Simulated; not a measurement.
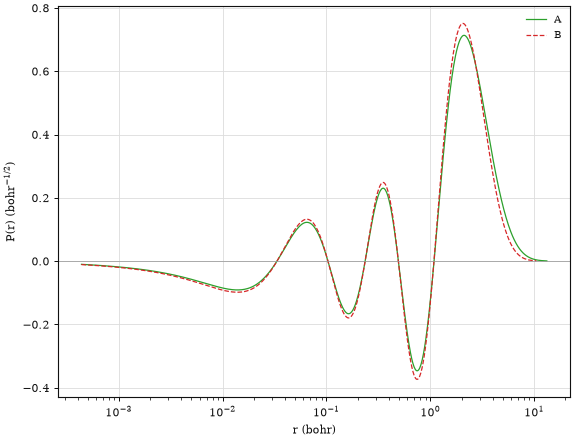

Two charge states of moscovium were computed: Mc in [Rn] 5f14 6d10 7s2 7p3 (7p1/2: 2, 7p3/2: 1); Mc⁺ in [Rn] 5f14 6d10 7s1 7p3 (7p1/2: 2, 7p3/2: 1). All numbers are computed, not measured: Dirac Kohn-Sham, BLYP, spin-unpolarised, spherical densities, finite nucleus (the in-house radial solver).

The plot shows P(r) = r R(r) of the 7p1/2 orbital in both runs (large components where relativistic).

### Assign A and B.

A is Mc in [Rn] 5f14 6d10 7s2 7p3 (7p1/2: 2, 7p3/2: 1) (⟨r⟩ = 2.57 bohr, eigenvalue −7.25 eV); B is Mc⁺ in [Rn] 5f14 6d10 7s1 7p3 (7p1/2: 2, 7p3/2: 1) (⟨r⟩ = 2.41 bohr, eigenvalue −15.6 eV). Fewer electrons screen less, so the orbital shrinks.

Run times: of two timed runs behind this, the shorter took 0.11 s of wall time and the longer 0.12 s, on one thread (processor not recorded).
